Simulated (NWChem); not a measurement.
## Run report: BF2 (charge +1), single-point calculation (part 1 of 2)

System: BF2, charge +1.
Method: MP3/cc-pVTZ, RHF (NWChem 7.3.0).

The run did not end well. The geometry is that of the parent species in another charge or spin state. The geometry comes from this level: PBE0-D4/def2-TZVP.

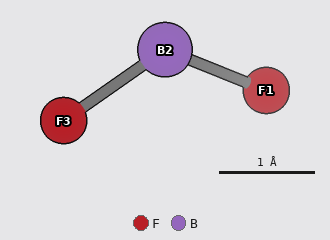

Fig. 1: The structure as given in the input (ball-and-stick view, seen at a tilt; atoms are numbered from 1 in the order of the input). Bond lengths as drawn: B–F 1.31 Å.

**Input file**
```
start bf2
memory total 2200 mb
charge 1

geometry noautosym nocenter noautoz
F        0.513100      -1.044300       0.160000
B        0.279000       0.240500       0.181300
F       -0.802900       0.738900      -0.354600
end

basis spherical bse
* library cc-pVTZ
end

scf
thresh 1e-08
maxiter 80
print medium
end

tce
scf
mbpt3
freeze core 3
maxiter 60
end

task tce energy
```

Machine: 1 thread of Intel Xeon (Sapphire Rapids), 192 GiB of memory available, shared host.

Command:
```bash
nwchem bf2.nw > bf2.out
```

**The program's output**
```
Northwest Computational Chemistry Package (NWChem) 7.3.0
             --------------------------------------------------------

           Job information
           ---------------

    nwchem branch   = 7.3.0
    use scalapack   = T
    input           = bf2.nw
    prefix          = bf2.
    data base       = ./bf2.db
    status          = startup
    nproc           =        1

           Memory information
           ------------------

    heap     =     72089594 doubles =      550.0 Mbytes
    stack    =     72089599 doubles =      550.0 Mbytes
    global   =    144179200 doubles =     1100.0 Mbytes (distinct from heap & stack)
    total    =    288358393 doubles =     2200.0 Mbytes
    verify   = yes
    hardfail = no

           Directory information
           ---------------------

  0 permanent = .
  0 scratch   = .

                                NWChem Input Module
                                -------------------

 Scaling coordinates for geometry "geometry" by  1.889725989
 (inverse scale =  0.529177249)

                             Geometry "geometry" -> ""
                             -------------------------

 Output coordinates in angstroms (scale by  1.889725989 to convert to a.u.)

  No.       Tag          Charge          X              Y              Z
 ---- ---------------- ---------- -------------- -------------- --------------
    1 F                    9.0000     0.51310000    -1.04430000     0.16000000
    2 B                    5.0000     0.27900000     0.24050000     0.18130000
    3 F                    9.0000    -0.80290000     0.73890000    -0.35460000

      Atomic Mass
      -----------

      F                 18.998400
      B                 11.009310

 Effective nuclear repulsion energy (a.u.)      55.3022883035

            Nuclear Dipole moment (a.u.)
            ----------------------------
        X                 Y               Z
 ---------------- ---------------- ----------------
    -2.2926155693    -2.9217053509    -1.5966294878

            XYZ format geometry
            -------------------
     3
 geometry
 F                     0.51310000    -1.04430000     0.16000000
 B                     0.27900000     0.24050000     0.18130000
 F                    -0.80290000     0.73890000    -0.35460000

 ==============================================================================
                                internuclear distances
 ------------------------------------------------------------------------------
       center one      |      center two      | atomic units |  angstroms
 ------------------------------------------------------------------------------
    2 B                |   1 F                |     2.46822  |     1.30613
    3 F                |   2 B                |     2.46832  |     1.30618
 ------------------------------------------------------------------------------
                         number of included internuclear distances:          2
 ==============================================================================

 ==============================================================================
                                 internuclear angles
 ------------------------------------------------------------------------------
        center 1       |       center 2       |       center 3       |  degrees
 ------------------------------------------------------------------------------
    1 F                |   2 B                |   3 F                |   121.14
 ------------------------------------------------------------------------------
                            number of included internuclear angles:          1
 ==============================================================================

 Summary of "ao basis" -> "" (spherical)
 ------------------------------------------------------------------------------
       Tag                 Description            Shells   Functions and Types
 ---------------- ------------------------------  ------  ---------------------
 *                          cc-pVTZ                   on all atoms

                      Basis "ao basis" -> "ao basis" (spherical)
                      -----
  [basis functions not shown]

 Summary of "ao basis" -> "ao basis" (spherical)
 ------------------------------------------------------------------------------
       Tag                 Description            Shells   Functions and Types
 ---------------- ------------------------------  ------  ---------------------
 F                          cc-pVTZ                 10       30   4s3p2d1f
 B                          cc-pVTZ                 10       30   4s3p2d1f

                                 NWChem SCF Module
                                 -----------------

  ao basis        = "ao basis"
  functions       =    90
  atoms           =     3
  closed shells   =    11
  open shells     =     0
  charge          =   1.00
  wavefunction    = RHF
  input vectors   = atomic
  output vectors  = ./bf2.movecs
  use symmetry    = F
  symmetry adapt  = F

 Summary of "ao basis" -> "ao basis" (spherical)
 ------------------------------------------------------------------------------
       Tag                 Description            Shells   Functions and Types
 ---------------- ------------------------------  ------  ---------------------
 F                          cc-pVTZ                 10       30   4s3p2d1f
 B                          cc-pVTZ                 10       30   4s3p2d1f

 Forming initial guess at       0.1s

      Superposition of Atomic Density Guess
      -------------------------------------

 Sum of atomic energies:        -223.35831279

 Renormalizing density from      23.00 to     22

      Non-variational initial energy
      ------------------------------

 Total energy =    -217.614957
 1-e energy   =    -401.872951
 2-e energy   =     128.955706
 HOMO         =      -1.158385
 LUMO         =      -0.516326

 Starting SCF solution at       0.6s

 ----------------------------------------------
         Quadratically convergent ROHF

 Convergence threshold     :          1.000E-08
 Maximum no. of iterations :           80
 Final Fock-matrix accuracy:          1.000E-10
 ----------------------------------------------

              iter       energy          gnorm     gmax       time
             ----- ------------------- --------- --------- --------
                 1     -223.0350299662  2.87D+00  7.54D-01      1.7
                 2     -223.3067980069  5.93D-01  1.58D-01      2.5
                 3     -223.3229528994  2.24D-01  4.98D-02      3.3
                 4     -223.3249216420  1.47D-02  4.78D-03      5.9
                 5     -223.3249497286  1.43D-04  7.64D-05     11.5
                 6     -223.3249497312  7.38D-09  2.63D-09     19.4

       Final RHF  results
       ------------------

         Total SCF energy =   -223.324949731223
      One-electron energy =   -413.582014630559
      Two-electron energy =    134.954776595831
 Nuclear repulsion energy =     55.302288303504

        Time for solution =     18.8s

             Final eigenvalues
             -----------------

              1
    1  -26.6801
    2  -26.6801
    3   -8.2004
    4   -1.9894
    5   -1.9614
    6   -1.1535
    7   -1.0963
    8   -1.0520
    9   -1.0449
   10   -0.9935
   11   -0.9845
   12   -0.3499
   13   -0.1860
   14   -0.0281
   15   -0.0225
   16    0.0124
   17    0.0318
   18    0.2045
   19    0.2259
   20    0.2718
   21    0.3615

                       ROHF Final Molecular Orbital Analysis
                       -------------------------------------

 Vector    2  Occ=2.000000D+00  E=-2.668012D+01
              MO Center= -5.5D-01,  4.0D-01, -2.6D-01, r^2= 8.1D-01
   Bfn.  Coefficient  Atom+Function         Bfn.  Coefficient  Atom+Function
  ----- ------------  ---------------      ----- ------------  ---------------
    61      0.877770  3 F  s                  1      0.425476  1 F  s

 Vector    3  Occ=2.000000D+00  E=-8.200448D+00
              MO Center=  2.8D-01,  2.4D-01,  1.8D-01, r^2= 4.0D-02
   Bfn.  Coefficient  Atom+Function         Bfn.  Coefficient  Atom+Function
  ----- ------------  ---------------      ----- ------------  ---------------
    31      0.978751  2 B  s

 Vector    4  Occ=2.000000D+00  E=-1.989423D+00
              MO Center= -1.0D-01, -1.2D-01, -7.0D-02, r^2= 1.4D+00
   Bfn.  Coefficient  Atom+Function         Bfn.  Coefficient  Atom+Function
  ----- ------------  ---------------      ----- ------------  ---------------
     3      0.386183  1 F  s                 63      0.385734  3 F  s
     4      0.186213  1 F  s                 64      0.185975  3 F  s
    33      0.154328  2 B  s

 Vector    5  Occ=2.000000D+00  E=-1.961443D+00
              MO Center= -9.7D-02, -1.1D-01, -6.5D-02, r^2= 1.5D+00
   Bfn.  Coefficient  Atom+Function         Bfn.  Coefficient  Atom+Function
  ----- ------------  ---------------      ----- ------------  ---------------
     3      0.397018  1 F  s                 63     -0.397457  3 F  s
     4      0.219743  1 F  s                 64     -0.219964  3 F  s

 Vector    6  Occ=2.000000D+00  E=-1.153453D+00
              MO Center= -1.2D-01, -1.3D-01, -8.0D-02, r^2= 1.7D+00
   Bfn.  Coefficient  Atom+Function         Bfn.  Coefficient  Atom+Function
  ----- ------------  ---------------      ----- ------------  ---------------
    33      0.316792  2 B  s                  9      0.255320  1 F  py
     6      0.206775  1 F  py                68      0.201312  3 F  px
    69     -0.178775  3 F  py                 4     -0.172091  1 F  s
    64     -0.172011  3 F  s                 65      0.163077  3 F  px

 Vector    7  Occ=2.000000D+00  E=-1.096280D+00
              MO Center= -1.1D-01, -1.2D-01, -7.7D-02, r^2= 1.7D+00
   Bfn.  Coefficient  Atom+Function         Bfn.  Coefficient  Atom+Function
  ----- ------------  ---------------      ----- ------------  ---------------
     9      0.300582  1 F  py                68     -0.263039  3 F  px
     6      0.239045  1 F  py                65     -0.209174  3 F  px
    36     -0.171780  2 B  py                39     -0.158080  2 B  py
     4     -0.152936  1 F  s                 64      0.152987  3 F  s

 Vector    8  Occ=2.000000D+00  E=-1.052019D+00
              MO Center= -9.6D-02, -1.1D-01, -6.5D-02, r^2= 1.6D+00
   Bfn.  Coefficient  Atom+Function         Bfn.  Coefficient  Atom+Function
  ----- ------------  ---------------      ----- ------------  ---------------
    10      0.275478  1 F  pz                70      0.275362  3 F  pz
     7      0.219074  1 F  pz                67      0.218983  3 F  pz
    13      0.164129  1 F  pz                73      0.164062  3 F  pz
     8     -0.151253  1 F  px                68     -0.151189  3 F  px
```

The NWChem run behind this (3 atoms in its input) lasted 41 s of wall time on one thread of Intel Xeon Platinum 8488C (Sapphire Rapids). The machine was shared, so the time is rough.
